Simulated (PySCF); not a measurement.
**C₃H₃NO: excited-state calculation**

System: C₃H₃NO (isoxazole), SMILES c1cnoc1.
Method: TDDFT (BP86)/cc-pVDZ, RKS (PySCF 2.14.0).

The geometry comes from this level: GFN2-xTB.

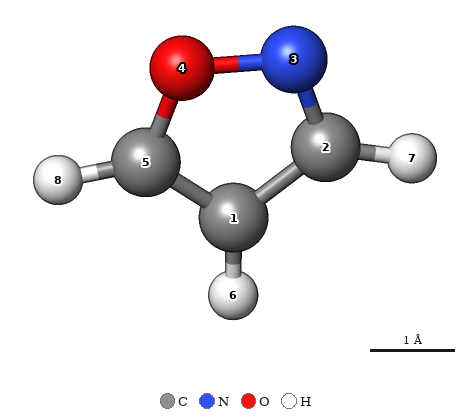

Figure 1. The structure as given in the input (ball-and-stick view, seen at a tilt; atoms are numbered from 1 in the order of the input). Bond lengths as drawn: C–C 1.36 to 1.41 Å, C–H 1.07 Å, C–N 1.30 Å, C–O 1.33 Å and N–O 1.35 Å.

## Input (job.py)
```python
from pyscf import gto, dft, tdscf

mol = gto.M(
    atom='input.xyz',
    basis='cc-pvdz',
    charge=0,
    max_memory=1860,
    verbose=3,
    spin=0,
)

mf = dft.RKS(mol)
mf.xc = 'bp86'
mf.grids.level = 2
mf.conv_tol = 1e-10
mf.kernel()
if not mf.converged:
    mf = mf.newton().run(mf.mo_coeff, mf.mo_occ)

e_tot = mf.e_tot
print(f'total energy: {e_tot:.8f} hartree')

td = mf.TDDFT()
td.nstates = 3
td.kernel()
td.analyze()
roots = td.e * 27.211386
osc = td.oscillator_strength()
print('state   eV      nm      f')
for i, (w, f) in enumerate(zip(roots, osc), 1):
    print('%3d %9.4f %8.1f %9.5f' % (i, w, 1239.842 / w, f))
```

## File input.xyz
```
8
C3H3NO
C     -0.444580     0.323190     0.550800
C      0.933090     0.005650     0.570880
N      1.301380    -0.528560    -0.558790
O      0.209640    -0.583860    -1.349440
C     -0.834460    -0.077180    -0.692240
H     -1.032880     0.768220     1.324300
H      1.643190     0.150390     1.359280
H     -1.775370    -0.057850    -1.204790
```

Hardware: 1 thread of Intel Xeon @ 2.70GHz, 189 GiB of memory available, shared host.

Launch command:
```bash
OMP_NUM_THREADS=1 python job.py
```

## The program's output
```
converged SCF energy = -246.05768727449
total energy: -246.05768727 hartree
Excitation energies (eV)
[6.04949031 6.64223444 7.04000295]

** Singlet excitation energies and oscillator strengths **
state   eV      nm      f
  1    6.0495    204.9   0.00444
  2    6.6422    186.7   0.06412
  3    7.0400    176.1   0.04635
```

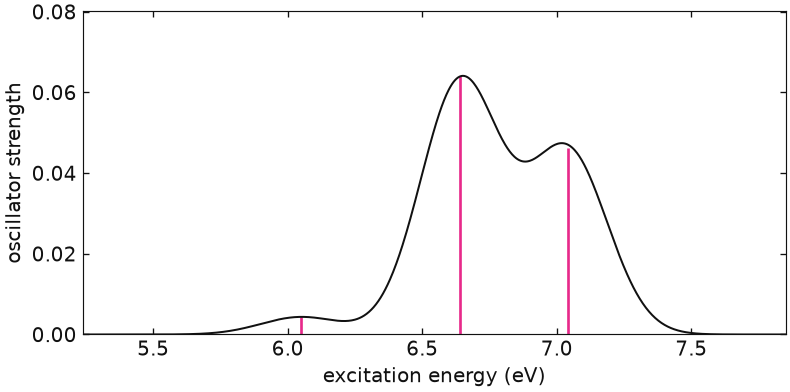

Figure 2. Computed excitations as sticks (degenerate states added up, dark ones marked on the axis), with a Gaussian envelope of 0.35 eV full width at half maximum, scaled to the tallest. Of the 3 states the lowest lies at 6.05 eV (f = 0.004); the strongest line is at 6.64 eV, or 187 nm (f = 0.064).

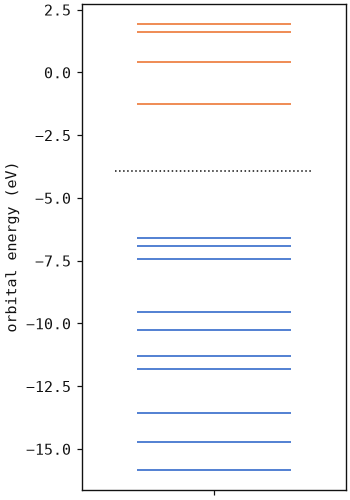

Figure 3. Orbital energies near the frontier; the dotted line parts filled from empty levels, and levels within 0.02 eV of each other stand side by side. Highest filled −6.58 eV, lowest empty −1.25 eV, 5.33 eV apart.

## Results in brief

| quantity | value |
| --- | --- |
| outcome | converged |
| total energy | −246.057687 hartree |
| basis functions | 85 |
| HOMO | −6.58 eV |
| LUMO | −1.25 eV |
| dipole moment | 2.56 D |
| lowest excitation | 6.05 eV |
| wall time | 30 s |
| peak memory | 0.5 GiB |
